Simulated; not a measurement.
Run report: SiH2O2 (charge +1), geometry relaxation

System: SiH2O2, charge +1, multiplicity 2.
Method: r2SCAN/def2-SVP, UKS.

The geometry comes from this level: PBE0-D4/def2-TZVP. Figures and captions count atoms from 1; the log counts them from 0 in places.

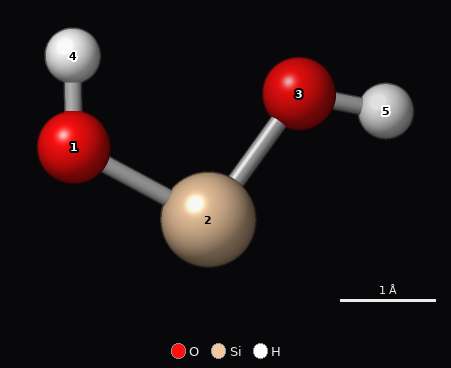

Figure 1. The structure as given in the input (ball-and-stick view, seen at a tilt; atoms are numbered from 1 in the order of the input).

The input
```yaml
crystal:
  periodic: [false, false, false]
  atoms:
    - {symbol: O, position_ang: [-1.443200, -0.105600, -0.275000]}
    - {symbol: Si, position_ang: [-0.212000, -0.791300, 0.567700]}
    - {symbol: O, position_ang: [1.036000, 0.187500, 0.068600]}
    - {symbol: H, position_ang: [-1.231900, 0.648900, -0.836100]}
    - {symbol: H, position_ang: [1.901100, -0.013100, 0.433400]}
basis:
  gaussian:
    orbitals: def2-SVP
total_charge: 1
magnetization:
  spin_polarized: true
  initial_magnetization: 1
hamiltonian:
  xc: r2scan
relax: {}
```

Run on 1 thread of Intel Xeon @ 2.50GHz (Skylake/Cascade Lake), 12 GiB of memory available, shared host.

Run as:
```bash
dft run run.yaml --threads 1 --pin off --max-ram 3480MiB --events-out events.jsonl --progress --plain --runs-dir runs
```

The program's output
```
The last accepted step is kept in runs//last_step.txt (removed where the run ends without a failure and the disk answers)
Functional definition: r2SCAN
  name "r2SCAN"
  parameter k0 = 0.174
  parameter k1 = 0.065
  parameter a1 = 4.9479
  exchange = r2scan_x(k0 = k0, k1 = k1, a1 = a1)
  correlation = r2scan_c
598 factors; their error is unknown
mean field evaluation 1: about -11964.4173 eV, gradient 7.9e1 eV
mean field evaluation 2: about -11838.5204 eV, gradient 1.7e2 eV
mean field evaluation 4: about -11987.1478 eV, gradient 1.2e1 eV
mean field evaluation 8: about -11987.8143 eV, gradient 6.0e-2 eV
mean field evaluation 16: about -11987.7790 eV, gradient 1.7e-5 eV
mean field -11987.77896839 eV, -440.5427514799 hartree, gradient 1.8e-5 eV, S^2 0.755820; 0 other end points of the search recorded, 0 dependent functions left out
the calculation of the forces begins
reference -11987.77897723 eV, -440.5427518049 hartree; 16, 15 occupied and 40, 41 virtual orbitals, 598 factors
relax step   1: F+E_penalty+E_count = -11987.77896839 eV  Δ(F+E_penalty+E_count) = +0.000e0 eV  max|allowed force component| = 2.521e0 eV/Å  Δτ_max = 0.0000 Å  (31 SCF iters, accepted)
these checks for a lower state are left out or cut short: starts, cluster_reference, orbital_swaps, neighbouring_geometries, increment
598 factors; their error is unknown
mean field -11988.05238553 eV, -440.5527993745 hartree, gradient 8.6e-6 eV, S^2 0.755457; 0 other end points of the search recorded, 0 dependent functions left out
the calculation of the forces begins
reference -11988.05239457 eV, -440.5527997066 hartree; 16, 15 occupied and 40, 41 virtual orbitals, 598 factors
relax step   2: F+E_penalty+E_count = -11988.05238553 eV  Δ(F+E_penalty+E_count) = -2.734e-1 eV  max|allowed force component| = 1.706e0 eV/Å  Δτ_max = 0.1200 Å  (35 SCF iters, accepted)
these checks for a lower state are left out or cut short: starts, cluster_reference, orbital_swaps, neighbouring_geometries, increment
598 factors; their error is unknown
mean field -11988.20576490 eV, -440.5584359623 hartree, gradient 1.5e-5 eV, S^2 0.754797; 0 other end points of the search recorded, 0 dependent functions left out
the calculation of the forces begins
reference -11988.20577419 eV, -440.5584363038 hartree; 16, 15 occupied and 40, 41 virtual orbitals, 598 factors
relax step   3: F+E_penalty+E_count = -11988.20576490 eV  Δ(F+E_penalty+E_count) = -1.534e-1 eV  max|allowed force component| = 4.861e-1 eV/Å  Δτ_max = 0.1284 Å  (32 SCF iters, accepted)
these checks for a lower state are left out or cut short: starts, cluster_reference, orbital_swaps, neighbouring_geometries, increment
598 factors; their error is unknown
mean field evaluation 32: about -11988.2476 eV, gradient 2.1e0 eV
mean field -11988.22815887 eV, -440.5592589257 hartree, gradient 1.1e-5 eV, S^2 0.754952; 0 other end points of the search recorded, 0 dependent functions left out
the calculation of the forces begins
reference -11988.22816822 eV, -440.5592592691 hartree; 16, 15 occupied and 40, 41 virtual orbitals, 598 factors
relax step   4: F+E_penalty+E_count = -11988.22815887 eV  Δ(F+E_penalty+E_count) = -2.239e-2 eV  max|allowed force component| = 4.383e-1 eV/Å  Δτ_max = 0.0636 Å  (32 SCF iters, accepted)
these checks for a lower state are left out or cut short: starts, cluster_reference, orbital_swaps, neighbouring_geometries, increment
598 factors; their error is unknown
mean field -11988.24498848 eV, -440.5598774024 hartree, gradient 2.4e-5 eV, S^2 0.755049; 0 other end points of the search recorded, 0 dependent functions left out
the calculation of the forces begins
reference -11988.24499792 eV, -440.5598777493 hartree; 16, 15 occupied and 40, 41 virtual orbitals, 598 factors
relax step   5: F+E_penalty+E_count = -11988.24498848 eV  Δ(F+E_penalty+E_count) = -1.683e-2 eV  max|allowed force component| = 2.590e-1 eV/Å  Δτ_max = 0.0684 Å  (32 SCF iters, accepted)
these checks for a lower state are left out or cut short: starts, cluster_reference, orbital_swaps, neighbouring_geometries, increment
598 factors; their error is unknown
mean field -11988.25085943 eV, -440.5600931558 hartree, gradient 1.3e-5 eV, S^2 0.755164; 0 other end points of the search recorded, 0 dependent functions left out
the calculation of the forces begins
reference -11988.25086889 eV, -440.5600935035 hartree; 16, 15 occupied and 40, 41 virtual orbitals, 598 factors
relax step   6: F+E_penalty+E_count = -11988.25085943 eV  Δ(F+E_penalty+E_count) = -5.871e-3 eV  max|allowed force component| = 3.004e-1 eV/Å  Δτ_max = 0.0485 Å  (33 SCF iters, accepted)
these checks for a lower state are left out or cut short: starts, cluster_reference, orbital_swaps, neighbouring_geometries, increment
598 factors; their error is unknown
mean field -11988.25569306 eV, -440.5602707883 hartree, gradient 8.8e-5 eV, S^2 0.755151; 0 other end points of the search recorded, 0 dependent functions left out
the calculation of the forces begins
reference -11988.25570256 eV, -440.5602711375 hartree; 16, 15 occupied and 40, 41 virtual orbitals, 598 factors
relax step   7: F+E_penalty+E_count = -11988.25569306 eV  Δ(F+E_penalty+E_count) = -4.834e-3 eV  max|allowed force component| = 1.581e-2 eV/Å  Δτ_max = 0.0285 Å  (29 SCF iters, accepted)
these checks for a lower state are left out or cut short: starts, cluster_reference, orbital_swaps, neighbouring_geometries, increment
598 factors; their error is unknown
mean field -11988.25610046 eV, -440.5602857600 hartree, gradient 8.8e-5 eV, S^2 0.755184; 0 other end points of the search recorded, 0 dependent functions left out
the calculation of the forces begins
reference -11988.25610997 eV, -440.5602861095 hartree; 16, 15 occupied and 40, 41 virtual orbitals, 598 factors
relax step   8: F+E_penalty+E_count = -11988.25610046 eV  Δ(F+E_penalty+E_count) = -4.074e-4 eV  max|allowed force component| = 4.944e-3 eV/Å  Δτ_max = 0.0210 Å  (29 SCF iters, accepted)
these checks for a lower state are left out or cut short: starts, cluster_reference, orbital_swaps, neighbouring_geometries, increment
598 factors; their error is unknown
mean field evaluation 64: about -11988.2953 eV, gradient 2.8e-4 eV
mean field -11988.25612274 eV, -440.5602865790 hartree, gradient 8.9e-5 eV, S^2 0.755191; 0 other end points of the search recorded, 0 dependent functions left out
the calculation of the forces begins
reference -11988.25613226 eV, -440.5602869286 hartree; 16, 15 occupied and 40, 41 virtual orbitals, 598 factors
relax step   9: F+E_penalty+E_count = -11988.25612274 eV  Δ(F+E_penalty+E_count) = -2.229e-5 eV  max|allowed force component| = 3.376e-3 eV/Å  Δτ_max = 0.0059 Å  (30 SCF iters, accepted)
```

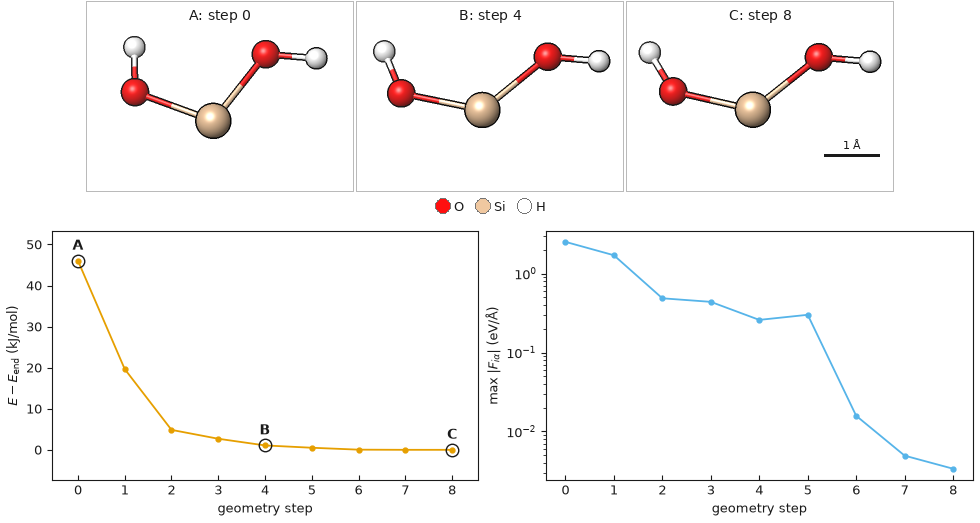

Figure 2. Frames of the relaxation (ball-and-stick view, seen at a tilt) above the curves, on which the letters mark them (the first geometry is step 0 here and step 1 in the log).

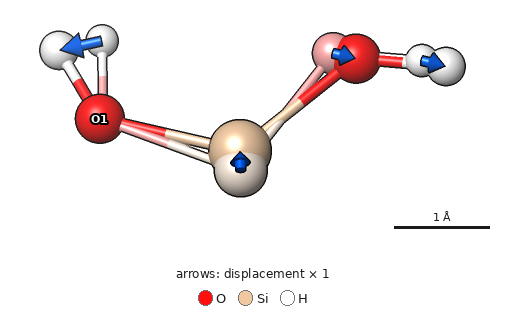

Figure 3. Start (faint) and end (solid) with the displacements as blue arrows, at true length (ball-and-stick view, seen at a tilt). The two geometries are laid on each other by the best rigid fit. The energy falls by 46.0 kJ/mol in 8 geometry steps. Largest force component: 2.5 eV/Å at the start, 0.0034 eV/Å at the end. The largest move after the best rigid fit is that of H4, 0.47 Å. By element the largest moves are H 0.47 Å, O 0.26 Å, Si 0.24 Å. Among the contacts that change: Si2–O3 1.663 → 1.599 Å, O1–Si2 1.642 → 1.579 Å, O1–H4 0.964 → 0.974 Å. Among the angles that change: O1–Si2–O3 99.4° → 121.3°, Si2–O1–H4 117.5° → 135.8°, Si2–O3–H5 116.1° → 130.0°. (Atoms are counted from 1 in the order of the input.)

```
598 factors; their error is unknown
mean field -11988.25612274 eV, -440.5602865790 hartree, gradient 8.9e-5 eV, S^2 0.755191; 1 other end points of the search recorded, 0 dependent functions left out
the calculation of the forces begins
reference -11988.25613226 eV, -440.5602869286 hartree; 16, 15 occupied and 40, 41 virtual orbitals, 598 factors
Total energy: -11988.25613226 eV, -440.5602869286 hartree
Atom 0 at    -1.471961    -0.090834    -0.293846 Å, force    -0.001636     0.003376    -0.003190 eV/Å
Atom 1 at    -0.164087    -0.603991     0.427538 Å, force     0.000332    -0.001139     0.001055 eV/Å
Atom 2 at     1.249909     0.103589     0.186464 Å, force     0.001645     0.000532    -0.000010 eV/Å
Atom 3 at    -1.689527     0.621506    -0.921023 Å, force     0.000669    -0.002790     0.002444 eV/Å
Atom 4 at     2.125666    -0.103870     0.559467 Å, force    -0.001011     0.000021    -0.000299 eV/Å
Dipole moment:     0.248673    -0.099635     0.138827 e Å
```

Trajectory as extended XYZ (Å, eV, eV/Å), 9 frames, from step=1 to step=9
```
5
Properties=species:S:1:pos:R:3:forces:R:3 step=1 energy=-11987.77897
O    -1.4432   -0.1056   -0.2750    0.0092  -1.8141   1.4689
Si   -0.2120   -0.7913    0.5677   -0.5381   2.5210  -2.1641
O     1.0360    0.1875    0.0686   -0.7574  -1.4403   0.9871
H    -1.2319    0.6489   -0.8361    0.1503   0.5171  -0.3831
H     1.9011   -0.0131    0.4334    1.1359   0.2162   0.0912
5
Properties=species:S:1:pos:R:3:forces:R:3 step=2 energy=-11988.05239
O    -1.4998   -0.1231   -0.2742    0.6249  -0.7674   0.7668
Si   -0.2068   -0.7230    0.5137   -0.0152   1.7057  -1.3827
O     1.1195    0.1770    0.0967   -0.7605  -1.2226   0.8104
H    -1.3495    0.6435   -0.8592   -0.1256   0.0865  -0.0993
H     1.9865   -0.0480    0.4816    0.2763   0.1977  -0.0952
5
Properties=species:S:1:pos:R:3:forces:R:3 step=3 energy=-11988.20577
O    -1.5175   -0.1376   -0.2667    0.1719   0.4861  -0.3529
Si   -0.1824   -0.6349    0.4483   -0.1078  -0.0749   0.0353
O     1.1800    0.1502    0.1325    0.2947  -0.2321   0.2567
H    -1.4756    0.6344   -0.8813   -0.2946  -0.3612   0.2232
H     2.0456   -0.0857    0.5259   -0.0643   0.1821  -0.1623
5
Properties=species:S:1:pos:R:3:forces:R:3 step=4 energy=-11988.22816
O    -1.5241   -0.1298   -0.2746    0.4383   0.2202  -0.0754
Si   -0.1775   -0.6198    0.4372   -0.1571   0.0333  -0.0638
O     1.2111    0.1356    0.1515   -0.0808  -0.1691   0.1178
H    -1.5380    0.6318   -0.8938   -0.2057  -0.1717   0.0907
H     2.0784   -0.0915    0.5384    0.0053   0.0873  -0.0693
5
Properties=species:S:1:pos:R:3:forces:R:3 step=5 energy=-11988.24499
O    -1.5135   -0.1178   -0.2818    0.2590   0.2057  -0.1057
Si   -0.1752   -0.6070    0.4274    0.0362  -0.0577   0.0551
O     1.2337    0.1150    0.1734   -0.1611  -0.0518   0.0042
H    -1.6049    0.6293   -0.9075   -0.1192  -0.1140   0.0643
H     2.1100   -0.0932    0.5471   -0.0148   0.0178  -0.0179
5
Properties=species:S:1:pos:R:3:forces:R:3 step=6 energy=-11988.25086
O    -1.4716   -0.0949   -0.2905    0.1348  -0.2306   0.2180
Si   -0.1718   -0.6302    0.4469   -0.3004   0.1895  -0.2236
O     1.2217    0.1041    0.1794    0.1398  -0.0267   0.0543
H    -1.6351    0.6312   -0.9161   -0.0090   0.0627  -0.0528
H     2.1069   -0.0838    0.5388    0.0348   0.0051   0.0040
5
Properties=species:S:1:pos:R:3:forces:R:3 step=7 energy=-11988.25569
O    -1.4770   -0.0956   -0.2912    0.0014   0.0117  -0.0091
Si   -0.1697   -0.6122    0.4329   -0.0101   0.0059  -0.0072
O     1.2391    0.1016    0.1855    0.0109   0.0069  -0.0031
H    -1.6631    0.6263   -0.9186   -0.0128  -0.0158   0.0098
H     2.1207   -0.0936    0.5500    0.0106  -0.0087   0.0095
5
Properties=species:S:1:pos:R:3:forces:R:3 step=8 energy=-11988.25610
O    -1.4733   -0.0919   -0.2933    0.0049  -0.0006   0.0015
Si   -0.1654   -0.6059    0.4287   -0.0033   0.0034  -0.0035
O     1.2476    0.1030    0.1864   -0.0020   0.0020  -0.0020
H    -1.6837    0.6226   -0.9205   -0.0030  -0.0018   0.0008
H     2.1248   -0.1014    0.5573    0.0033  -0.0031   0.0032
5
Properties=species:S:1:pos:R:3:forces:R:3 step=9 energy=-11988.25612
O    -1.4720   -0.0908   -0.2938   -0.0016   0.0034  -0.0032
Si   -0.1641   -0.6040    0.4275    0.0003  -0.0011   0.0011
O     1.2499    0.1036    0.1865    0.0016   0.0005   0.0000
H    -1.6895    0.6215   -0.9210    0.0007  -0.0028   0.0024
H     2.1257   -0.1039    0.5595   -0.0010   0.0000  -0.0003
```

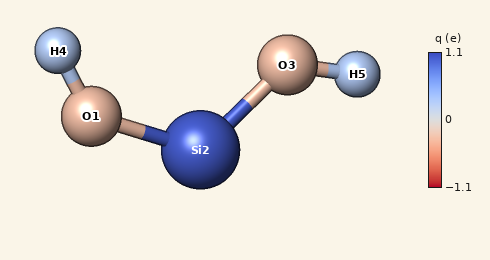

Figure 4. Mulliken charges, as the colour of each atom (ball-and-stick view, seen at a tilt; atoms are numbered from 1 in the order of the input). By element: O −0.30 to −0.29, Si +1.01 and H +0.29 e.

Summary

- outcome: converged
- total energy: −440.560287 hartree
- basis functions: 56
- largest force: 0.005 eV/Å
- ⟨S²⟩: 0.755
- SCF solution under orbital rotations: stable
- wall time: 48 s
- peak memory: 0.17 GiB
